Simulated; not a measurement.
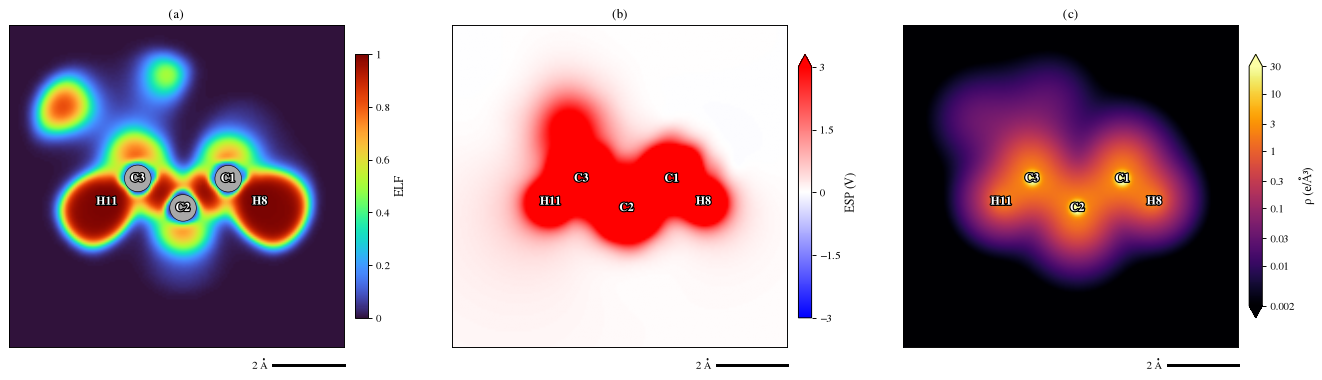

Figure 1: C₃H₁₀SeSi (SMILES CCC[SiH2][SeH]). (a) electron localisation function; (b) electrostatic potential; (c) electron density on the plane of atoms C2, C1 and H8. Grey discs cover the atomic cores in the ELF map.

Geometry: B3LYP-D3(BJ)/def2-SVP.

These are results of isolated molecule in a Gaussian basis; Kohn-Sham density functional theory, functional PBE0, not measurements.

```yaml
atoms:
  - { symbol: C, position_ang: [1.1702, 1.6328, 0.8756] }
  - { symbol: C, position_ang: [0.6429, 0.3034, 1.4141] }
  - { symbol: C, position_ang: [1.6845, -0.8258, 1.4146] }
  - { symbol: Se, position_ang: [0.7540, -1.5930, -1.8587] }
  - { symbol: Si, position_ang: [2.4014, -1.3216, -0.2642] }
  - { symbol: H, position_ang: [2.0631, 1.9660, 1.4311] }
  - { symbol: H, position_ang: [1.4498, 1.5562, -0.1877] }
  - { symbol: H, position_ang: [0.4098, 2.4251, 0.9573] }
  - { symbol: H, position_ang: [0.2697, 0.4461, 2.4432] }
  - { symbol: H, position_ang: [-0.2267, -0.0111, 0.8122] }
  - { symbol: H, position_ang: [1.2529, -1.7415, 1.8564] }
  - { symbol: H, position_ang: [2.5445, -0.5595, 2.0585] }
  - { symbol: H, position_ang: [3.1903, -2.5776, -0.1038] }
  - { symbol: H, position_ang: [3.2824, -0.2761, -0.8555] }
  - { symbol: H, position_ang: [0.0552, -2.6342, -1.0779] }
```

### Read the bonding off the picture.

The section cuts through C and H sites.
C–C (1.53 Å): ρ is about 1.6 e/Å³ halfway; the ELF peaks at about 0.95 between the atoms, as expected for localised, covalent bonding.
C–H (1.10 Å): ρ at the midpoint is about 1.9 e/Å³; the ELF climbs to about 1 towards the hydrogen, as it does in any bond to H: a covalent bond by its length.
The potential has no marked negative region in this plane.

The run behind this (15 atoms in its input) took 6.3 s of wall time on 4 threads of Arm Neoverse V1. Launch command: `dft run input.yaml --threads 4 --pin off --max-ram 7830MiB --events-out events.jsonl --progress --plain --runs-dir runs`. The host was shared, and the program was a development build.
